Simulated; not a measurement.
# RuRh2: from a guess to a relaxed structure, part 2 of 4

Where does this trial cell of RuRh2 go when cell and atoms are let free, and does the end survive a random kick?

DFT PBE, scalar-relativistic, plane waves, PAW. Earlier steps stand in the parts before.

## Step 3: Rough relaxation on the coarse mesh

The input, input.yaml:

```yaml
crystal:
  lattice:
    - [3.43478787, 0.0, 0.0]
    - [-1.71739393, 2.97461355, 0.0]
    - [0.0, 0.0, 3.68589521]
  atoms:
    - { symbol: Ru, position: [0.0, 0.0, 0.0] }
    - { symbol: Rh, position: [0.33333333, 0.66666667, 0.5] }
    - { symbol: Rh, position: [0.66666667, 0.33333333, 0.5] }
basis:
  ecutwfc: 420
kpoints:
  mp_grid: { grid: [6, 6, 6] }
hamiltonian:
  xc: pbe
scf:
  occupations: { method: gaussian, width: 0.1 }
  lower_state_search: "off"
output:
  forces: true
  stress: true
  eigenvalues: true
relax:
  adjacent_minimum: "off"
  f_tol: 0.04
  max_steps: 70
  cell: { stress_tol: 0.4 }
```

The run is started by

```console
dft run input.yaml --threads 1 --pin off --max-ram 2560MiB --backend cpu --events-out ev --progress --plain --runs-dir out
```

Standard output:

```text
Warning: RAYON_NUM_THREADS=1 ignored (pool sized by the plan → 1); use --threads N
Engine: dft, aarch64-unknown-linux-gnu
Pseudopotentials: kind: paw
Pseudopotential: Ru, paw, valence charge 16, recommended cutoff 420 eV (normal), Ru.paw
Pseudopotential: Rh, paw, valence charge 17, recommended cutoff 420 eV (normal), Rh.paw
Functional definition: PBE
  parameter kappa = 0.804
  parameter beta = 0.06672455060314922
  exchange = pbe_x(kappa = kappa, mu = beta*pi^2/3)
  correlation = pbe_c(beta = beta)
Crystal: 3 atoms, lattice volume = 37.659 Å³
Basis set: ecut = 420 eV, 733 PW (Γ), exchange–correlation on 48×48×50 points (8 copies of the dense FFT grid, shifted against one another)
Bands: 30, of which v1, the nominal top of the filled ones, is band 25 counted from 1 (24 counted from 0)
Symmetry: 24 space group operations
Space group: P6/mmm (ITA 191), of the structure as read, at distance tolerance 3.4e-5 Å
k-points: 28 of 216
Non-local potential: Ru, projectors of the file, l = 0: 3, l = 1: 2, l = 2: 2, l = 3: 1
Non-local potential: Rh, projectors of the file, l = 0: 3, l = 1: 2, l = 2: 2, l = 3: 1
PAW form: soft (Blöchl's): semilocal exchange-correlation on the pseudo side does not see the compensation charge
PAW one-centre angular grid: Ru, 590 points (default); XC on 64 Gauss nodes
PAW one-centre angular grid: Rh, 590 points (default); XC on 64 Gauss nodes
Initial density: superposition of atomic densities (neutral atoms: chi_scale 0, normalization atom), corrected by the library's trained network
Initial wavefunctions: pseudopotential atomic-orbital guess
Functional: x = pbe(κ = 0.804, μ = 0.2195149727645171), c = pbe(β = 0.06672455060314922)
SCF iter   1: F=—  HF=-18674.221105 eV  |F-HF|=—  |Δ(HF+E_count)|=         —  Δρ=2.71e-2  dr2=5.83e-2  ethr=1.77e-3  ⟨swp⟩=5.2  Hψ=3324  notcnv=0
preconditioner: auto → Kerker (q_TF=auto, 2.860 Å⁻¹)  [metal: Δε(μ)=0.025 eV  Ē_g=7.252 eV  σ=0.100 eV  W_gap=0.14  n_scr=20 (ndim 8)  ℏωp=30.9 eV  f_vac=0.000  D(μ)=5.80/eV (n_scr^D=84)]
SCF iter   2: F=—  HF=-18674.207778 eV  |F-HF|=—  |Δ(HF+E_count)|=   1.33e-2  Δρ=1.44e-2  dr2=1.70e-2  ethr=1.17e-4  ⟨swp⟩=1.0  Hψ=1064  notcnv=0
SCF iter   3: F=—  HF=-18674.200043 eV  |F-HF|=—  |Δ(HF+E_count)|=   7.73e-3  Δρ=1.10e-3  dr2=2.01e-4  ethr=3.40e-5  ⟨swp⟩=2.2  Hψ=1488  notcnv=0
SCF iter   4: F=—  HF=-18674.200117 eV  |F-HF|=—  |Δ(HF+E_count)|=   7.39e-5  Δρ=2.36e-4  dr2=8.92e-6  ethr=4.02e-7  ⟨swp⟩=1.9  Hψ=1257  notcnv=0
SCF iter   5: F=—  HF=-18674.200102 eV  |F-HF|=—  |Δ(HF+E_count)|=   1.48e-5  Δρ=7.08e-5  dr2=1.97e-6  ethr=1.78e-8  ⟨swp⟩=2.4  Hψ=1492  notcnv=0
SCF iter   6: F=-18674.200102 eV  HF=-18674.200102 eV  |F-HF|=3.40e-8  |Δ(HF+E_count)|=   5.37e-8  Δρ=1.79e-5  dr2=8.17e-8  ethr=2.00e-10  ⟨swp⟩=4.1  Hψ=3301  notcnv=0
SCF 1 converged in 6 iterations: F = -18674.200102 eV  dr2 = 8.17e-8
relax step   1: F+E_penalty+E_count = -18674.20010191 eV  Δ(F+E_penalty+E_count) = +0.000e0 eV  max|allowed force component| = 2.776e-16 eV/Å  Δτ_max = 0.0000 Å  P = +147.004 GPa  Ω = 37.659 Å³  (6 SCF iters, dr2 threshold 1.00e-7 eV, accepted)
Crystal: 3 atoms, lattice volume = 41.657 Å³
Basis set: ecut = 420 eV, 793 PW (Γ), exchange–correlation on 48×48×50 points (8 copies of the dense FFT grid, shifted against one another)
Initial density: handed on by an earlier stage of this run
Initial wavefunctions: those handed on with the density
iter 1 solved again at ethr=2.74e-4 eV; its pass at ethr=3.10e-3 eV (dr2=1.37e-1 eV) is discarded
SCF iter   1: F=—  HF=-18677.906243 eV  |F-HF|=—  |Δ(HF+E_count)|=         —  Δρ=1.47e-2  dr2=1.38e-1  ethr=2.74e-4  ⟨swp⟩=1.0  Hψ=4576  notcnv=0
preconditioner: auto → Kerker (q_TF=auto, 2.813 Å⁻¹)  [metal: Δε(μ)=0.013 eV  Ē_g=6.358 eV  σ=0.100 eV  W_gap=0.07  n_scr=20 (ndim 8)  ℏωp=29.3 eV  f_vac=0.000  D(μ)=6.85/eV (n_scr^D=108)]
SCF iter   2: F=—  HF=-18677.900765 eV  |F-HF|=—  |Δ(HF+E_count)|=   5.48e-3  Δρ=7.71e-3  dr2=4.17e-2  ethr=2.74e-4  ⟨swp⟩=1.0  Hψ=840  notcnv=0
SCF iter   3: F=—  HF=-18677.897804 eV  |F-HF|=—  |Δ(HF+E_count)|=   2.96e-3  Δρ=1.12e-3  dr2=6.94e-4  ethr=8.34e-5  ⟨swp⟩=1.0  Hψ=842  notcnv=0
SCF iter   4: F=—  HF=-18677.897724 eV  |F-HF|=—  |Δ(HF+E_count)|=   7.95e-5  Δρ=1.66e-4  dr2=9.73e-6  ethr=1.39e-6  ⟨swp⟩=2.5  Hψ=1441  notcnv=0
SCF iter   5: F=—  HF=-18677.897711 eV  |F-HF|=—  |Δ(HF+E_count)|=   1.37e-5  Δρ=4.62e-5  dr2=5.80e-7  ethr=1.95e-8  ⟨swp⟩=2.1  Hψ=1227  notcnv=0
SCF iter   6: F=-18677.897711 eV  HF=-18677.897711 eV  |F-HF|=4.37e-8  |Δ(HF+E_count)|=   5.24e-8  Δρ=1.65e-5  dr2=9.55e-8  ethr=6.00e-10  ⟨swp⟩=4.8  Hψ=3192  notcnv=0
SCF 2 converged in 6 iterations: F = -18677.897711 eV  dr2 = 9.55e-8
relax step   2: F+E_penalty+E_count = -18677.89771053 eV  Δ(F+E_penalty+E_count) = -3.698e0 eV  max|allowed force component| = 1.234e-16 eV/Å  Δτ_max = 0.0000 Å  P = +75.312 GPa  Ω = 41.657 Å³  energy of the carried Pulay correction = -5.343e-3 eV  (6 SCF iters, dr2 threshold 3.00e-7 eV, accepted)
Crystal: 3 atoms, lattice volume = 44.708 Å³
Basis set: ecut = 420 eV, 877 PW (Γ), exchange–correlation on 48×48×50 points (8 copies of the dense FFT grid, shifted against one another)
iter 1 solved again at ethr=2.45e-4 eV; its pass at ethr=3.10e-3 eV (dr2=1.23e-1 eV) is discarded
SCF iter   1: F=—  HF=-18680.007754 eV  |F-HF|=—  |Δ(HF+E_count)|=         —  Δρ=1.40e-2  dr2=1.22e-1  ethr=2.45e-4  ⟨swp⟩=1.1  Hψ=4422  notcnv=0
preconditioner: auto → Kerker (q_TF=auto, 2.780 Å⁻¹)  [metal: Δε(μ)=0.002 eV  Ē_g=5.665 eV  σ=0.100 eV  W_gap=0.01  n_scr=20 (ndim 8)  ℏωp=28.3 eV  f_vac=0.000  D(μ)=6.90/eV (n_scr^D=108)]
SCF iter   2: F=—  HF=-18680.003142 eV  |F-HF|=—  |Δ(HF+E_count)|=   4.61e-3  Δρ=7.42e-3  dr2=3.44e-2  ethr=2.44e-4  ⟨swp⟩=1.0  Hψ=840  notcnv=0
SCF iter   3: F=—  HF=-18680.001278 eV  |F-HF|=—  |Δ(HF+E_count)|=   1.86e-3  Δρ=8.58e-4  dr2=2.96e-4  ethr=6.88e-5  ⟨swp⟩=1.0  Hψ=842  notcnv=0
SCF iter   4: F=—  HF=-18680.001275 eV  |F-HF|=—  |Δ(HF+E_count)|=   3.12e-6  Δρ=2.07e-4  dr2=2.52e-5  ethr=5.92e-7  ⟨swp⟩=2.0  Hψ=1463  notcnv=0
SCF iter   5: F=—  HF=-18680.001274 eV  |F-HF|=—  |Δ(HF+E_count)|=   7.34e-7  Δρ=6.07e-5  dr2=2.48e-6  ethr=5.03e-8  ⟨swp⟩=1.1  Hψ=843  notcnv=0
SCF iter   6: F=-18680.001274 eV  HF=-18680.001274 eV  |F-HF|=7.55e-8  |Δ(HF+E_count)|=   1.84e-7  Δρ=1.58e-5  dr2=1.67e-7  ethr=6.00e-10  ⟨swp⟩=4.9  Hψ=3323  notcnv=0
SCF 3 converged in 6 iterations: F = -18680.001274 eV  dr2 = 1.67e-7
relax step   3: F+E_penalty+E_count = -18680.00127367 eV  Δ(F+E_penalty+E_count) = -2.104e0 eV  max|allowed force component| = 7.401e-17 eV/Å  Δτ_max = 0.0000 Å  P = +33.796 GPa  Ω = 44.708 Å³  energy of the carried Pulay correction = -9.361e-3 eV  (6 SCF iters, dr2 threshold 3.00e-7 eV, accepted)
[... from here on, the SCF cycles and remarks between the steps are left out ...]
relax step   4: F+E_penalty+E_count = -18681.21128354 eV  Δ(F+E_penalty+E_count) = -1.210e0 eV  max|allowed force component| = 4.626e-17 eV/Å  Δτ_max = 0.0000 Å  P = +10.907 GPa  Ω = 46.012 Å³  energy of the carried Pulay correction = -1.144e-2 eV  (6 SCF iters, dr2 threshold 3.00e-7 eV, accepted)
relax step   5: F+E_penalty+E_count = -18681.86470064 eV  Δ(F+E_penalty+E_count) = -6.534e-1 eV  max|allowed force component| = 2.313e-17 eV/Å  Δτ_max = 0.0000 Å  P = +1.941 GPa  Ω = 45.651 Å³  energy of the carried Pulay correction = -1.156e-2 eV  (6 SCF iters, dr2 threshold 3.00e-7 eV, accepted)
relax step   6: F+E_penalty+E_count = -18682.41830865 eV  Δ(F+E_penalty+E_count) = -5.536e-1 eV  max|allowed force component| = 6.052e-17 eV/Å  Δτ_max = 0.0000 Å  P = -1.323 GPa  Ω = 44.469 Å³  energy of the carried Pulay correction = -1.068e-2 eV  (6 SCF iters, dr2 threshold 3.00e-7 eV, accepted)
relax step   7: F+E_penalty+E_count = -18682.91975004 eV  Δ(F+E_penalty+E_count) = -5.014e-1 eV  max|allowed force component| = 1.388e-17 eV/Å  Δτ_max = 0.0000 Å  P = -1.725 GPa  Ω = 42.973 Å³  energy of the carried Pulay correction = -9.374e-3 eV  (6 SCF iters, dr2 threshold 3.00e-7 eV, accepted)
relax step   8: F+E_penalty+E_count = -18683.19021747 eV  Δ(F+E_penalty+E_count) = -2.705e-1 eV  max|allowed force component| = 4.626e-18 eV/Å  Δτ_max = 0.0000 Å  P = +2.679 GPa  Ω = 41.232 Å³  energy of the carried Pulay correction = -7.676e-3 eV  (6 SCF iters, dr2 threshold 3.00e-7 eV, accepted)
relax step   9: F+E_penalty+E_count = -18683.18909424 eV  Δ(F+E_penalty+E_count) = +1.123e-3 eV  max|allowed force component| = 6.746e-18 eV/Å  Δτ_max = 0.0000 Å  P = -4.749 GPa  Ω = 41.828 Å³  energy of the carried Pulay correction = -8.513e-3 eV  (6 SCF iters, dr2 threshold 3.00e-7 eV, rejected (line search))
relax step  10: F+E_penalty+E_count = -18683.19791911 eV  Δ(F+E_penalty+E_count) = -7.702e-3 eV  max|allowed force component| = 2.371e-17 eV/Å  Δτ_max = 0.0000 Å  P = +0.262 GPa  Ω = 41.327 Å³  energy of the carried Pulay correction = -7.868e-3 eV  (6 SCF iters, accepted)
relax step  11: F+E_penalty+E_count = -18683.54921913 eV  Δ(F+E_penalty+E_count) = -3.513e-1 eV  max|allowed force component| = 1.465e-17 eV/Å  Δτ_max = 0.0000 Å  P = +11.740 GPa  Ω = 41.327 Å³  stress off target by 1.71e1 GPa  SCF on the basis re-selected at this cell (its energy is not comparable with the rows above)  (6 SCF iters)
relax step  12: F+E_penalty+E_count = -18683.64260572 eV  Δ(F+E_penalty+E_count) = -9.339e-2 eV  max|allowed force component| = 1.041e-17 eV/Å  Δτ_max = 0.0000 Å  P = +2.796 GPa  Ω = 42.496 Å³  energy of the carried Pulay correction = -1.043e-3 eV  (6 SCF iters, dr2 threshold 3.00e-7 eV, accepted)
relax step  13: F+E_penalty+E_count = -18683.65424821 eV  Δ(F+E_penalty+E_count) = -1.164e-2 eV  max|allowed force component| = 1.503e-17 eV/Å  Δτ_max = 0.0000 Å  P = +0.060 GPa  Ω = 42.888 Å³  energy of the carried Pulay correction = -1.479e-3 eV  (6 SCF iters, dr2 threshold 3.00e-7 eV, accepted)
relax step  14: F+E_penalty+E_count = -18683.65449033 eV  Δ(F+E_penalty+E_count) = -2.421e-4 eV  max|allowed force component| = 1.079e-17 eV/Å  Δτ_max = 0.0000 Å  P = +0.091 GPa  Ω = 42.874 Å³  energy of the carried Pulay correction = -1.477e-3 eV  (6 SCF iters, dr2 threshold 3.00e-7 eV, accepted)
Basis set: ecut = 420 eV, 867 PW (Γ), exchange–correlation on 60×60×36 points (8 copies of the dense FFT grid, shifted against one another)
iter 1 solved again at ethr=4.83e-8 eV; its pass at ethr=3.10e-3 eV (dr2=2.41e-5 eV) is discarded
SCF iter   1: F=—  HF=-18683.655321 eV  |F-HF|=—  |Δ(HF+E_count)|=         —  Δρ=6.16e-4  dr2=4.58e-6  ethr=4.83e-8  ⟨swp⟩=3.0  Hψ=5376  notcnv=0
preconditioner: auto → none  [metal: Δε(μ)=0.023 eV  Ē_g=5.320 eV  σ=0.100 eV  W_gap=0.13  n_scr=8 (ndim 8)  ℏωp=28.9 eV  f_vac=0.000  D(μ)=7.43/eV (n_scr^D=136)]
SCF iter   2: F=—  HF=-18683.655507 eV  |F-HF|=—  |Δ(HF+E_count)|=   1.86e-4  Δρ=3.06e-4  dr2=1.03e-6  ethr=9.15e-9  ⟨swp⟩=1.0  Hψ=840  notcnv=0
SCF iter   3: F=—  HF=-18683.655581 eV  |F-HF|=—  |Δ(HF+E_count)|=   7.40e-5  Δρ=3.08e-5  dr2=4.23e-8  ethr=2.06e-9  ⟨swp⟩=1.0  Hψ=840  notcnv=0
SCF iter   4: F=—  HF=-18683.655582 eV  |F-HF|=—  |Δ(HF+E_count)|=   6.28e-7  Δρ=4.11e-6  dr2=2.35e-9  ethr=8.45e-11  ⟨swp⟩=2.0  Hψ=1494  notcnv=0
iter 5 did not close the SCF: its close was put off for the readings that it lacked (scf_convergence_deferred on its scf_iter line)
SCF iter   5: F=-18683.655582 eV  HF=-18683.655582 eV  |F-HF|=6.04e-10  |Δ(HF+E_count)|=   3.42e-9  Δρ=1.26e-6  dr2=1.21e-10  ethr=4.70e-12  ⟨swp⟩=1.8  Hψ=1313  notcnv=0
SCF iter   6: F=-18683.655582 eV  HF=-18683.655582 eV  |F-HF|=1.09e-11  |Δ(HF+E_count)|=  6.15e-10  Δρ=1.74e-7  dr2=5.73e-12  ethr=1.00e-12  ⟨swp⟩=2.8  Hψ=2493  notcnv=0
SCF 15 converged in 6 iterations: F = -18683.655582 eV  dr2 = 5.73e-12
relax step  15: F+E_penalty+E_count = -18683.65558155 eV  Δ(F+E_penalty+E_count) = -1.091e-3 eV  max|allowed force component| = 1.349e-17 eV/Å  Δτ_max = 0.0000 Å  P = +0.028 GPa  Ω = 42.874 Å³  stress off target by 1.03e-1 GPa  SCF on the basis re-selected at this cell (its energy is not comparable with the rows above)  (6 SCF iters)
basis re-selected at this cell: Δ(F+E_penalty+E_count) = -1.091e-3 eV, ΔP = -0.064 GPa vs the last step (what re-selecting the basis moved, of the pressure what is left beyond the Pulay correction that the steps carried, after the strain that the cell walked since its last selection, with what the two solves' SCF thresholds leave and, on support functions, any second-order correction that the steps lacked; it is no measure of the basis error at this ecutwfc). The dense FFT grid was sized anew with the basis: this SCF ran on 30×30×18 points, the steps before it on 30×30×20, so part of this shift can come from that change (see relax.cell in the input reference). This SCF's stress stands 1.03e-1 GPa from its target on what of the cell is left free (relax.cell.stress_tol is 4.00e-1 GPa) and its largest allowed force component is 1.35e-17 eV/Å (relax.f_tol is 4.00e-2 eV/Å): within both
SCF converged after 6 iterations
Free energy (F): -18683.655582 eV
Harris-Foulkes:  -18683.655582 eV  (|F-HF|=1.09e-11)
Internal energy: -18683.618414 eV  (E = F + TS)
E sigma→0 (E₀):  -18683.636998 eV
Entropy (-TS):   -0.037168 eV (-12.389 meV/atom)
Fermi energy:    21.682405 eV
--- Per-component energies (eV) ---
  E_band       = -275.552827
  E_kinetic    = 1658.451841
  E_local      = -4569.344147  (includes V_loc(G=0)·N_el)
  E_nonlocal   = 1052.974869
  E_hartree    = 1570.547909
  E_xc         = -633.163186
  E_vxc        = -794.761287  (∫ρ·V_xc dr)
  E_paw        = -10634.674742  (= ΣΔE_a)
  E_vpaw       = -763.971664  (= ΣTr[D̂ρ^β])
  E_aug_tail   = 0.001592  (compensation charges beyond the density's cutoff)
  E_ewald      = -7128.412551
  E_smearing   = -0.037168  (= −TS)
  E_closure    = 0.000000  (closes the sum)
  Σ components = -18683.655582   (vs F -18683.655582, Δ=0.00e0)
--- Forces (eV/Å), atoms counted from 1 ---
  atom   1  Ru    -0.00000000     0.00000000     0.00000000
  atom   2  Rh     0.00000000    -0.00000000     0.00000000
  atom   3  Rh    -0.00000000     0.00000000     0.00000000
  max |Σ_I F_I| component: 1.16e-18 eV/Å
--- Stress (GPa, compression-positive) ---
       -0.010289      -0.000000       0.000000
       -0.000000      -0.010289       0.000000
        0.000000       0.000000       0.103467
  P = ⅓ Tr σ = 0.0276 GPa (0.276 kbar)
--- Band table (eV; the first three rows and the last of 28) ---
  k-point 0: bands = ["-57.1724", "-57.0232", "-51.3912", "-25.3547", "-25.3547", "-24.8138", "-24.8138", "-24.6731", "-24.5537", "-21.3112", "-21.3112", "-21.1179", "13.8829", "15.9504", "18.1318", "18.1318", "18.1578", "18.1578", "18.1930", "18.7101", "19.3963", "19.3963", "19.9269", "19.9269", "20.2999", "20.2999", "22.6850", "22.6850", "30.1537", "30.1537"]
  k-point 1: bands = ["-57.1620", "-57.0134", "-51.3758", "-25.3427", "-25.3427", "-24.8025", "-24.8025", "-24.7810", "-24.6534", "-21.2987", "-21.2987", "-21.2650", "14.5807", "16.6384", "17.5182", "17.5182", "17.6575", "17.6575", "18.9643", "18.9643", "19.1522", "19.4867", "20.1549", "20.1549", "20.8749", "20.8749", "22.4442", "22.4442", "30.8684", "30.8684"]
  k-point 2: bands = ["-57.1410", "-56.9938", "-51.3451", "-25.3187", "-25.3187", "-24.9928", "-24.8498", "-24.7798", "-24.7798", "-21.5526", "-21.2736", "-21.2736", "16.1062", "16.4379", "16.4379", "16.8313", "16.8313", "18.0342", "19.0069", "19.0069", "19.6914", "19.6914", "21.4991", "21.7592", "21.7592", "21.7821", "22.2890", "22.2890", "28.7386", "31.2209"]
  k-point 27: bands = ["-57.0575", "-57.0575", "-51.3295", "-25.3798", "-25.0393", "-25.0393", "-25.0263", "-25.0263", "-24.7000", "-21.6818", "-21.2571", "-21.2571", "15.7040", "16.9435", "17.1305", "17.1305", "17.6489", "17.6489", "18.4757", "18.4757", "19.8362", "19.8362", "20.2782", "22.3352", "22.6623", "22.8192", "22.8192", "24.2411", "27.0736", "27.0736"]
--- Relaxed structure (13 steps of the walk, 12 accepted, 2 SCFs on fresh bases) ---
  F+E_penalty+E_count = -18683.65558155 eV   max|allowed force component| = 1.349e-17 eV/Å   (the final SCF, on the basis selected at the relaxed cell)
  cell:  # Å, volume = 42.8744 Å³
    - [4.306629101223702, -3.6194862368425963e-9, 0.0]
    - [-2.1533145474772843, 3.729650208146814, 0.0]
    - [0.0, 0.0, 2.6692668740155017]
  atoms:
    - { symbol: Ru, position: [-1.0669036047961413e-34, -1.1914979942059948e-34, 0.0] }
    - { symbol: Rh, position: [0.33333333333333337, 0.6666666666666666, 0.5] }
    - { symbol: Rh, position: [0.6666666666666667, 0.3333333333333333, 0.5] }
```

Wall time 28 s (1 thread of Arm Neoverse V1, shared host); peak memory 0.33 GiB.

The steps of the relaxation:

```csv
step,energy from step 1 (eV/cell),largest force component (eV/Å),pressure (GPa),volume (Å³)
1,0.0000,0.0000,147.00,37.66
2,-3.6976,0.0000,75.31,41.66
3,-5.8012,0.0000,33.80,44.71
4,-7.0112,0.0000,10.91,46.01
5,-7.6646,0.0000,1.94,45.65
6,-8.2182,0.0000,-1.32,44.47
7,-8.7196,0.0000,-1.72,42.97
8,-8.9901,0.0000,2.68,41.23
9,-8.9890,0.0000,-4.75,41.83
10,-8.9978,0.0000,0.26,41.33
11,-9.3491,0.0000,11.74,41.33
12,-9.4425,0.0000,2.80,42.50
13,-9.4541,0.0000,0.06,42.89
14,-9.4544,0.0000,0.09,42.87
15,-9.4555,0.0000,0.03,42.87
```

Step 1 is the start. Steps 11, 15 each repeat the geometry before them on a plane-wave basis chosen anew, so the energy can jump there without any move. Step 9 was tried and not accepted.

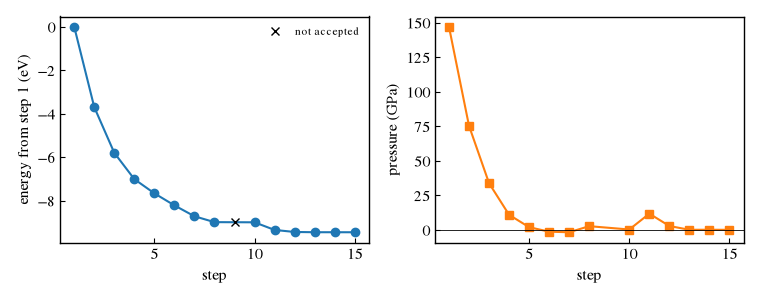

Energy and pressure along the relaxation.

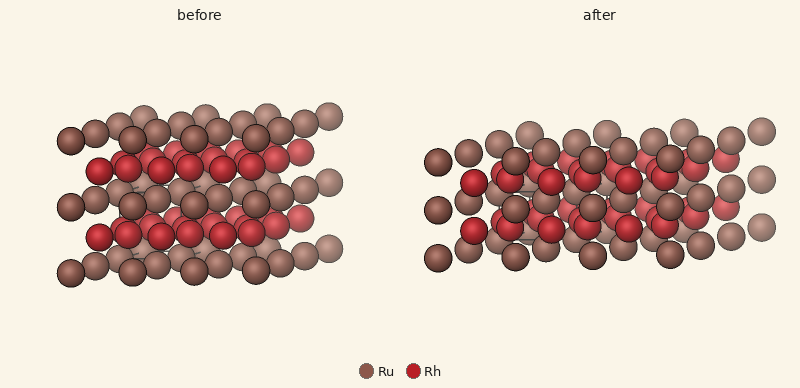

The structure before (left) and after (right) the relaxation, drawn at the same scale.

|  | before | after | change |
| --- | --- | --- | --- |
| a (Å) | 3.435 | 4.307 | +25.4 % |
| b (Å) | 3.435 | 4.307 | +25.4 % |
| c (Å) | 3.686 | 2.669 | -27.6 % |
| volume (Å³/atom) | 12.55 | 14.29 | +13.8 % |
| shortest distance (Å) | 1.983 | 2.486 | +25.4 % |
| space group (0.01 Å) | P6/mmm | P6/mmm | same |

The run keeps the 24 symmetry operations of the start, so it could not have lowered the symmetry.

## Step 4: Spin check on a coarse mesh

The input, input.yaml:

```yaml
crystal:
  lattice:
    - [4.3066291012, 0.0, 0.0]
    - [-2.1533145506, 3.7296502063, 0.0]
    - [0.0, 0.0, 2.669266874]
  atoms:
    - { symbol: Ru, position: [0.0, 0.0, 0.0], spin: 1.0 }
    - { symbol: Rh, position: [0.3333333333, 0.6666666667, 0.5], spin: 1.0 }
    - { symbol: Rh, position: [0.6666666667, 0.3333333333, 0.5], spin: 1.0 }
basis:
  ecutwfc: 420
kpoints:
  mp_grid: { grid: [6, 6, 6] }
hamiltonian:
  xc: pbe
scf:
  occupations: { method: gaussian, width: 0.1 }
  lower_state_search: "off"
output:
  forces: true
  stress: true
  eigenvalues: true
  populations: true
magnetization:
  spin_polarized: true
```

The run is started by

```console
dft run input.yaml --threads 1 --pin off --max-ram 2560MiB --backend cpu --events-out ev --progress --plain --runs-dir out
```

Standard output, cut to the lines that bear on the results:

```text
[...]
SCF converged after 25 iterations
Magnetization: 0.3440 μB (25.1720 up, 24.8280 down)
Absolute magnetization: 0.3526 μB (∫|ρ↑−ρ↓|, with the PAW one-centre terms)
Spin contamination: 0.0016 ħ² per cell (⟨S²⟩ above its minimum at these occupations)
Per-site moments (μB) at R_I (Å): [(0.16133643567532913, 1.101072585525), (0.08628006427932723, 1.0256538067347751), (0.08628006427932725, 1.0256538067347751)]
[...]
--- Stress (GPa, compression-positive) ---
       -0.064457      -0.000000       0.000000
       -0.000000      -0.064457       0.000000
        0.000000       0.000000       0.284168
  P = ⅓ Tr σ = 0.0518 GPa (0.518 kbar)
--- Band table (eV; the first three rows and the last of 56) ---
[...]
--- Löwdin populations: 3 sites ---
  site symbol       q [e]    m [muB]
     0     Ru     15.9546     0.1728
     1     Rh     16.8712     0.0876
     2     Rh     16.8712     0.0876
  spilling = 0.006059 (of n_electrons = 50.000000)
```

It took 11 s on 1 thread of Arm Neoverse V1, shared host; peak memory 0.34 GiB.

Per atom:

```
atom  moment in the atom's sphere (μB)  Löwdin electrons
 Ru1                              0.16             15.95
 Rh2                              0.09             16.87
 Rh3                              0.09             16.87
```

The Löwdin counts miss 0.30 of the 50 electrons, which the atomic orbitals do not span, so they are no charges.

The same cell is solved with trial moments on Rh and Ru. The largest site moment that stays is 0.16 μB and the cell's total 0.34 μB. The workflow keeps spin only above 0.25 μB on a site, so the next run goes without spin, although a moment survived, so a magnetic state may lie a little lower.

(Continued in part 3 of 4.)
